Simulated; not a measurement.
Li₂B₃

Input

```
crystal:
  lattice:
    - [5.6492633565, -1.4406159959, 0.0364720101]
    - [5.6492633565, 1.4406159959, 0.0364720101]
    - [-0.4927512383, 0.0, 6.0185761072]
  atoms:
    - { symbol: Li, position: [0.3212557048, 0.3212557048, 0.85073546] }
    - { symbol: Li, position: [0.6787442952, 0.6787442952, 0.14926454] }
    - { symbol: Li, position: [0.9555312815, 0.9555312815, 0.2522156721] }
    - { symbol: Li, position: [0.0444687185, 0.0444687185, 0.7477843279] }
    - { symbol: B, position: [0.4299795765, 0.4299795765, 0.5374896556] }
    - { symbol: B, position: [0.5700204235, 0.5700204235, 0.4625103444] }
    - { symbol: B, position: [0.8541872798, 0.8541872798, 0.5780000409] }
    - { symbol: B, position: [0.1458127202, 0.1458127202, 0.4219999591] }
    - { symbol: B, position: [0.2931933327, 0.2931933327, 0.417236835] }
    - { symbol: B, position: [0.7068066673, 0.7068066673, 0.582763165] }
basis:
  ecutwfc: 420
kpoints:
  mp_grid: { grid: [12, 12, 6] }
hamiltonian:
  xc: pbe
scf:
  occupations: { method: gaussian, width: 0.1 }
output:
  forces: true
  stress: true
  eigenvalues: true
  write_density: true
  write_potential: true
  elf: true
  volumetric_format: npy
relax:
  adjacent_minimum: "off"
  f_tol: 0.01
  max_steps: 30
  cell: { stress_tol: 0.1, fix: [volume] }
```

Launched as:

```sh
dft run input.yaml --threads 1 --pin off --max-ram 2560MiB --backend cpu --events-out ev --progress --plain --runs-dir out
```

Below, planes, directions and counts refer to the conventional cell (a = 11.43 Å, b = 2.91 Å, c = 5.90 Å, α = 90.00°, β = 93.73°, γ = 90.00°).

The fields are those of the relaxed geometry.

Space group C2/m; a cell that goes back to a database of computed crystals (as listed there, or changed since), not necessarily the ambient phase; a generated structure, not necessarily the stable one; changed on purpose from its base cell (volume × 0.91, shape and atoms relaxed).

All numbers below come from an electronic-structure code, DFT PBE, scalar-relativistic, plane waves, PAW.

Question: What can the converged valence pseudo-density and electron localisation function tell about the bonding?

Answer: B–B (1.68 Å): ρ at the midpoint is about 0.87 e/Å³; the ELF peaks at about 0.80 between the atoms.
B–B (1.70 Å): ρ is about 0.95 e/Å³ halfway; the ELF peaks at about 0.95 between the atoms.
Li–B (2.33 Å): ρ is about 0.24 e/Å³ halfway; the ELF peaks at about 0.70 in the valence shell of B, 0.8 Å from its nucleus, and is about 0.55 at the midpoint.

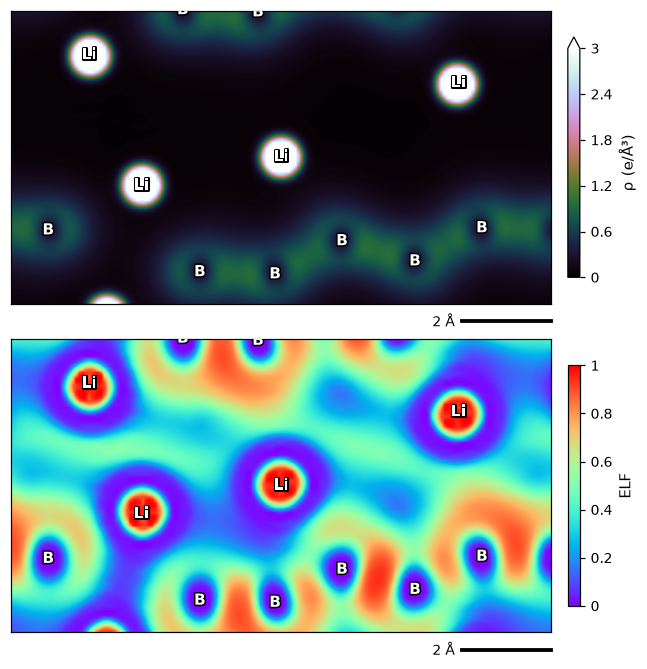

Computed valence pseudo-density and electron localisation function on the (010) plane of the conventional cell, in this order. 

Core electrons are frozen (PAW), and the valence fields are smoothed inside the atomic spheres.

Timing: the PBE fixed-volume relaxation behind this (10 atoms in its input) needed 4.8 min on one thread of Arm Neoverse V1, with a peak memory of 0.71 GiB. The host was shared with other jobs. The program was a development build.
